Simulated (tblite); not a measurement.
Geometry relaxation, with input and output: C3H9As (part 1 of 2)

The run: geometry relaxation of C3H9As. Method and program: GFN1-xTB, R-SCC (tblite 0.8.0).

The geometry comes from this level: PBE0-D4/def2-TZVP.

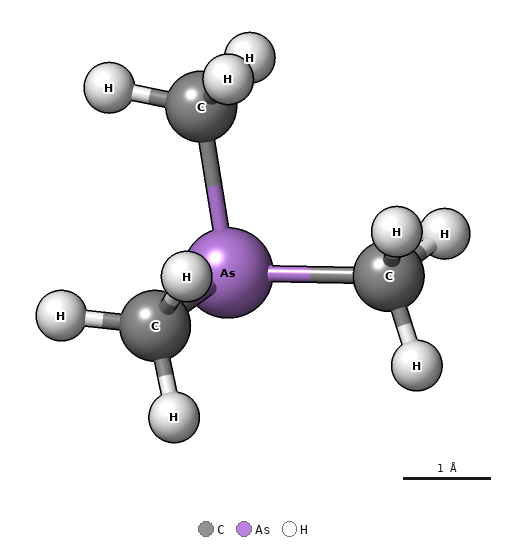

**Figure 1.** The starting structure (ball-and-stick view, seen at a tilt). Bond lengths as drawn: As–C 1.96 Å and C–H 1.09 Å.

**Input file (script.py)**
```python
import json
import numpy as np
from tblite.interface import Calculator
from tblite.interface import symbols_to_numbers
from scipy.optimize import minimize

symbols = list(map(str, np.loadtxt("start.xyz", skiprows=2, usecols=0, dtype=str, ndmin=1)))
numbers = np.array(symbols_to_numbers(symbols))
positions = np.loadtxt("start.xyz", skiprows=2, usecols=(1, 2, 3), ndmin=2) / 0.5291772

xtb = Calculator("GFN1-xTB", numbers, positions, charge=0, uhf=0)
xtb.set("verbosity", 0)
xtb.set("accuracy", 0.01)
last, frames, energies, grads = [None], [], [], []

def fun(x):
    xtb.update(x.reshape(-1, 3))
    last[0] = xtb.singlepoint(last[0])
    return float(last[0].get('energy')), last[0].get('gradient').ravel()

def show(x):
    e, g = fun(x)
    frames.append(x.reshape(-1, 3).tolist())
    energies.append(e)
    grads.append(g.reshape(-1, 3).tolist())
    print(f"{len(energies) - 1:4d} {e:16.9f} {np.abs(g).max():12.3e} {np.linalg.norm(g):12.3e}")

print("step      energy/Eh       max grad     grad norm")
show(positions.ravel())
opt = minimize(fun, positions.ravel(), jac=True, method="BFGS", callback=show, options={"gtol": 3e-05, "maxiter": 500})
print("converged:", opt.success, "-", opt.message)
fun(opt.x)
res = last[0]
final = opt.x.reshape(-1, 3)
print("final geometry (angstrom)")
for s, p in zip(symbols, final * 0.529177210903):
    print(f"{s:<2} {p[0]:12.6f} {p[1]:12.6f} {p[2]:12.6f}")
print(f"Total energy: {res.get('energy') * 2625.4996:.8f} kJ/mol")
eps = np.atleast_2d(res.get("orbital-energies")) * 27.211386
occ = np.atleast_2d(res.get("orbital-occupations"))
filled = occ.sum(axis=0) if eps.shape[0] == 1 else occ[0]
homo = np.nonzero(filled > 0.5)[0].max()
print("  MO   occupation   energy/eV")
for i in range(max(0, homo - 4), min(eps.shape[1], homo + 5)):
    print(f"{i + 1:4d} {filled[i]:10.4f} {eps[0, i]:12.4f}")
mu = res.get("dipole") * 2.541746
print(f"|mu|: {np.linalg.norm(mu):.4f} D, components " + " ".join(f"{c:.4f}" for c in mu))
q = res.get("charges")
print("Charges:", " ".join(f"{s}{i + 1}={c:+.4f}" for i, (s, c) in enumerate(zip(symbols, q))))
out = {k: np.asarray(res.get(k)).tolist() for k in ("energy", "gradient", "charges", "dipole", "orbital-energies", "orbital-occupations")}
out.update(symbols=symbols, positions=(positions * 0.529177210903).tolist(), final=final.tolist(), frames=frames, step_energies=energies, grads=grads, success=bool(opt.success))
json.dump(out, open("results.json", "w"))
```

**File start.xyz**
```
13

C     -0.578820     1.430200    -0.712790
As     0.598620    -0.138390    -0.831370
C      1.408560     0.036190     0.950320
C     -0.748800    -1.485090    -0.349960
H      0.022340     2.338700    -0.772010
H     -1.142220     1.430610     0.222580
H     -1.274840     1.424070    -1.552920
H      0.645290     0.175720     1.718620
H      1.985860    -0.862000     1.174550
H      2.087030     0.890550     0.956780
H     -0.256340    -2.442970    -0.176020
H     -1.450900    -1.605410    -1.176320
H     -1.295780    -1.192150     0.548560
```

Command:
```bash
python script.py
```

**What the program printed**
```
step      energy/Eh       max grad     grad norm
   0    -13.546183217    9.314e-03    1.578e-02
   1    -13.546400311    7.023e-03    1.208e-02
   2    -13.546714213    2.495e-03    7.644e-03
   3    -13.546855124    2.860e-03    7.067e-03
   4    -13.546910314    1.812e-03    5.551e-03
   5    -13.546955591    1.466e-03    3.600e-03
   6    -13.546975299    1.220e-03    3.476e-03
   7    -13.547001003    1.585e-03    3.768e-03
   8    -13.547023606    1.453e-03    3.382e-03
   9    -13.547039516    1.242e-03    2.290e-03
  10    -13.547046626    7.232e-04    1.599e-03
  11    -13.547050351    4.998e-04    1.237e-03
  12    -13.547052422    3.048e-04    8.532e-04
  13    -13.547053371    1.842e-04    6.053e-04
  14    -13.547053959    2.079e-04    5.893e-04
  15    -13.547054680    2.275e-04    6.725e-04
  16    -13.547055548    1.985e-04    6.941e-04
  17    -13.547056295    2.189e-04    5.955e-04
  18    -13.547056864    1.723e-04    5.681e-04
  19    -13.547057550    2.502e-04    7.029e-04
  20    -13.547058658    3.017e-04    9.238e-04
  21    -13.547060375    3.444e-04    1.062e-03
  22    -13.547062144    2.775e-04    8.199e-04
  23    -13.547062769    1.187e-04    3.492e-04
  24    -13.547062894    1.684e-05    4.643e-05
converged: True - Optimization terminated successfully.
final geometry (angstrom)
C     -0.572176     1.426886    -0.720016
As     0.624809    -0.144424    -0.867705
C      1.412578     0.034779     0.940859
C     -0.741875    -1.484439    -0.357668
H     -0.000020     2.351080    -0.765583
H     -1.130776     1.420878     0.214765
H     -1.286648     1.443789    -1.540271
H      0.646039     0.173639     1.701795
H      1.987739    -0.851924     1.198771
H      2.088198     0.886457     0.982740
H     -0.279841    -2.450774    -0.167160
H     -1.464752    -1.619926    -1.159332
H     -1.283275    -1.185992     0.538826
Total energy: -35567.80820828 kJ/mol
  MO   occupation   energy/eV
   9     2.0000     -13.7843
  10     2.0000     -13.6798
  11     2.0000     -12.2198
  12     2.0000     -12.2198
  13     2.0000     -11.1188
  14     0.0000      -5.0797
  15     0.0000      -5.0797
  16     0.0000      -3.4049
  17     0.0000      -2.8748
|mu|: 1.3387 D, components -0.7752 0.1792 1.0766
Charges: C1=-0.1442 As2=+0.1258 C3=-0.1442 C4=-0.1442 H5=+0.0331 H6=+0.0360 H7=+0.0331 H8=+0.0360 H9=+0.0331 H10=+0.0331 H11=+0.0331 H12=+0.0331 H13=+0.0360
```

**Trajectory as extended XYZ (Å, eV, eV/Å), 17 of the 25 frames kept, from step=0 to step=24**
```
13
Properties=species:S:1:pos:R:3:forces:R:3 step=0 energy=-368.61042
C    -0.5788    1.4302   -0.7128   -0.0439   0.0457   0.0184
As    0.5986   -0.1384   -0.8314    0.3450  -0.0797  -0.4790
C     1.4086    0.0362    0.9503    0.0117   0.0073   0.0646
C    -0.7488   -1.4851   -0.3500   -0.0482  -0.0350   0.0286
H     0.0223    2.3387   -0.7720   -0.1774  -0.0309   0.0332
H    -1.1422    1.4306    0.2226    0.0063   0.1067  -0.1354
H    -1.2748    1.4241   -1.5529    0.0156   0.1050   0.1495
H     0.6453    0.1757    1.7186    0.1720  -0.0095   0.0034
H     1.9859   -0.8620    1.1745   -0.0457   0.1478   0.0983
H     2.0870    0.8905    0.9568   -0.0606  -0.1132   0.1308
H    -0.2563   -2.4430   -0.1760   -0.1724   0.0585   0.0218
H    -1.4509   -1.6054   -1.1763    0.0054  -0.0663   0.1708
H    -1.2958   -1.1922    0.5486   -0.0077  -0.1364  -0.1051
13
Properties=species:S:1:pos:R:3:forces:R:3 step=2 energy=-368.62487
C    -0.5791    1.4306   -0.7128    0.0870  -0.0874  -0.0417
As    0.6103   -0.1411   -0.8476    0.0895  -0.0207  -0.1242
C     1.4088    0.0362    0.9507   -0.0166  -0.0150  -0.1283
C    -0.7491   -1.4854   -0.3499    0.0957   0.0642  -0.0607
H     0.0160    2.3384   -0.7708   -0.0811   0.0695   0.0212
H    -1.1424    1.4345    0.2184   -0.0197   0.0455  -0.0207
H    -1.2750    1.4282   -1.5479   -0.0604   0.0841   0.0335
H     0.6510    0.1755    1.7193    0.0432   0.0015   0.0317
H     1.9847   -0.8572    1.1787    0.0230   0.0257   0.1032
H     2.0854    0.8870    0.9619    0.0214  -0.0022   0.1067
H    -0.2626   -2.4417   -0.1750   -0.0881  -0.0527   0.0363
H    -1.4514   -1.6081   -1.1705   -0.0691  -0.0659   0.0523
H    -1.2965   -1.1969    0.5454   -0.0249  -0.0465  -0.0093
13
Properties=species:S:1:pos:R:3:forces:R:3 step=3 energy=-368.62871
C    -0.5777    1.4292   -0.7135    0.0999  -0.0973  -0.0516
As    0.6175   -0.1427   -0.8575   -0.0382   0.0088   0.0531
C     1.4086    0.0360    0.9486   -0.0142  -0.0174  -0.1470
C    -0.7475   -1.4844   -0.3509    0.1096   0.0699  -0.0725
H     0.0115    2.3396   -0.7698   -0.0307   0.0952   0.0117
H    -1.1428    1.4371    0.2160   -0.0056   0.0000   0.0093
H    -1.2761    1.4317   -1.5450   -0.0776   0.0621  -0.0167
H     0.6544    0.1754    1.7202   -0.0076   0.0014   0.0075
H     1.9845   -0.8544    1.1825    0.0457  -0.0243   0.0865
H     2.0850    0.8853    0.9663    0.0495   0.0393   0.0786
H    -0.2672   -2.4420   -0.1738   -0.0411  -0.0856   0.0342
H    -1.4529   -1.6106   -1.1667   -0.0844  -0.0551  -0.0020
H    -1.2972   -1.2000    0.5437   -0.0054   0.0030   0.0089
13
Properties=species:S:1:pos:R:3:forces:R:3 step=4 energy=-368.63021
C    -0.5761    1.4277   -0.7144    0.0640  -0.0529  -0.0442
As    0.6201   -0.1434   -0.8612   -0.0667   0.0154   0.0926
C     1.4084    0.0357    0.9463    0.0055  -0.0119  -0.0932
C    -0.7458   -1.4833   -0.3521    0.0690   0.0329  -0.0549
H     0.0093    2.3411   -0.7692   -0.0174   0.0789   0.0066
H    -1.1430    1.4382    0.2149    0.0149  -0.0224   0.0014
H    -1.2774    1.4338   -1.5438   -0.0628   0.0468  -0.0209
H     0.6559    0.1753    1.7205   -0.0142  -0.0020  -0.0229
H     1.9849   -0.8534    1.1850    0.0405  -0.0256   0.0656
H     2.0853    0.8850    0.9690    0.0440   0.0360   0.0579
H    -0.2696   -2.4431   -0.1729   -0.0261  -0.0725   0.0254
H    -1.4545   -1.6123   -1.1652   -0.0681  -0.0431  -0.0097
H    -1.2975   -1.2012    0.5430    0.0175   0.0203  -0.0038
13
Properties=species:S:1:pos:R:3:forces:R:3 step=6 energy=-368.63198
C    -0.5733    1.4255   -0.7165   -0.0314   0.0584  -0.0165
As    0.6208   -0.1435   -0.8621   -0.0254   0.0059   0.0353
C     1.4089    0.0352    0.9423    0.0473   0.0034   0.0493
C    -0.7428   -1.4822   -0.3546   -0.0380  -0.0568  -0.0021
H     0.0063    2.3448   -0.7685   -0.0165   0.0199  -0.0015
H    -1.1421    1.4383    0.2135    0.0426  -0.0401  -0.0240
H    -1.2805    1.4375   -1.5432   -0.0128   0.0223   0.0007
H     0.6571    0.1751    1.7194   -0.0036  -0.0076  -0.0627
H     1.9865   -0.8530    1.1896    0.0126   0.0045   0.0221
H     2.0869    0.8855    0.9736    0.0124  -0.0004   0.0226
H    -0.2730   -2.4461   -0.1714   -0.0187  -0.0175   0.0032
H    -1.4579   -1.6153   -1.1636   -0.0153  -0.0199   0.0060
H    -1.2967   -1.2017    0.5416    0.0467   0.0279  -0.0324
13
Properties=species:S:1:pos:R:3:forces:R:3 step=8 energy=-368.63329
C    -0.5729    1.4273   -0.7193   -0.0494   0.0652   0.0056
As    0.6188   -0.1431   -0.8594    0.0464  -0.0107  -0.0644
C     1.4122    0.0349    0.9419    0.0331   0.0074   0.0747
C    -0.7427   -1.4846   -0.3569   -0.0565  -0.0558   0.0207
H     0.0034    2.3492   -0.7682   -0.0091  -0.0030  -0.0086
H    -1.1389    1.4354    0.2115    0.0162  -0.0248   0.0020
H    -1.2839    1.4415   -1.5432    0.0086   0.0094   0.0020
H     0.6571    0.1746    1.7147   -0.0160  -0.0022  -0.0249
H     1.9888   -0.8529    1.1943    0.0052   0.0118  -0.0008
H     2.0892    0.8863    0.9782    0.0038  -0.0121   0.0022
H    -0.2763   -2.4500   -0.1700   -0.0088   0.0019  -0.0092
H    -1.4617   -1.6188   -1.1627    0.0075  -0.0095   0.0044
H    -1.2932   -1.1999    0.5390    0.0190   0.0225  -0.0038
13
Properties=species:S:1:pos:R:3:forces:R:3 step=9 energy=-368.63373
C    -0.5734    1.4290   -0.7204   -0.0246   0.0281   0.0080
As    0.6189   -0.1431   -0.8596    0.0460  -0.0106  -0.0638
C     1.4141    0.0349    0.9428    0.0097   0.0040   0.0367
C    -0.7434   -1.4865   -0.3575   -0.0276  -0.0223   0.0143
H     0.0020    2.3511   -0.7681    0.0002   0.0035  -0.0103
H    -1.1374    1.4339    0.2107   -0.0024  -0.0167   0.0233
H    -1.2852    1.4435   -1.5431    0.0040   0.0062  -0.0081
H     0.6569    0.1743    1.7124   -0.0286   0.0018   0.0013
H     1.9898   -0.8526    1.1964    0.0104   0.0016  -0.0026
H     2.0902    0.8864    0.9803    0.0102  -0.0034  -0.0020
H    -0.2779   -2.4516   -0.1696   -0.0003  -0.0059  -0.0091
H    -1.4633   -1.6205   -1.1621    0.0031  -0.0083  -0.0062
H    -1.2915   -1.1988    0.5379    0.0000   0.0220   0.0185
13
Properties=species:S:1:pos:R:3:forces:R:3 step=10 energy=-368.63392
C    -0.5739    1.4301   -0.7208   -0.0027  -0.0013   0.0060
As    0.6197   -0.1433   -0.8607    0.0268  -0.0062  -0.0372
C     1.4150    0.0350    0.9436   -0.0056   0.0008   0.0036
C    -0.7440   -1.4875   -0.3577   -0.0025   0.0030   0.0055
H     0.0013    2.3519   -0.7683    0.0044   0.0093  -0.0093
H    -1.1368    1.4331    0.2106   -0.0085  -0.0131   0.0294
H    -1.2857    1.4445   -1.5431   -0.0014   0.0052  -0.0128
H     0.6565    0.1742    1.7114   -0.0316   0.0031   0.0100
H     1.9904   -0.8524    1.1973    0.0130  -0.0049  -0.0008
H     2.0908    0.8864    0.9813    0.0135   0.0030  -0.0018
H    -0.2787   -2.4524   -0.1695    0.0032  -0.0118  -0.0067
H    -1.4639   -1.6214   -1.1619   -0.0021  -0.0080  -0.0112
H    -1.2908   -1.1981    0.5376   -0.0065   0.0208   0.0252
13
Properties=species:S:1:pos:R:3:forces:R:3 step=12 energy=-368.63408
C    -0.5744    1.4307   -0.7208    0.0095  -0.0157   0.0025
As    0.6211   -0.1436   -0.8626   -0.0040   0.0009   0.0056
C     1.4154    0.0350    0.9443   -0.0111  -0.0012  -0.0148
C    -0.7445   -1.4881   -0.3575    0.0113   0.0146  -0.0013
H     0.0010    2.3527   -0.7687   -0.0007   0.0027  -0.0037
H    -1.1366    1.4321    0.2115    0.0002  -0.0102   0.0116
H    -1.2860    1.4452   -1.5435    0.0004   0.0034  -0.0031
H     0.6552    0.1742    1.7111   -0.0154   0.0007  -0.0014
H     1.9912   -0.8524    1.1979    0.0046   0.0005   0.0004
H     2.0916    0.8864    0.9818    0.0046  -0.0009   0.0006
H    -0.2791   -2.4532   -0.1697   -0.0010  -0.0034  -0.0030
H    -1.4643   -1.6222   -1.1621    0.0000  -0.0041  -0.0021
H    -1.2905   -1.1969    0.5383    0.0016   0.0127   0.0088
```

Run time: the tblite run behind this (13 atoms in its input) took 0.79 s of wall time on one thread of Arm Neoverse V1. The host was shared with other jobs.
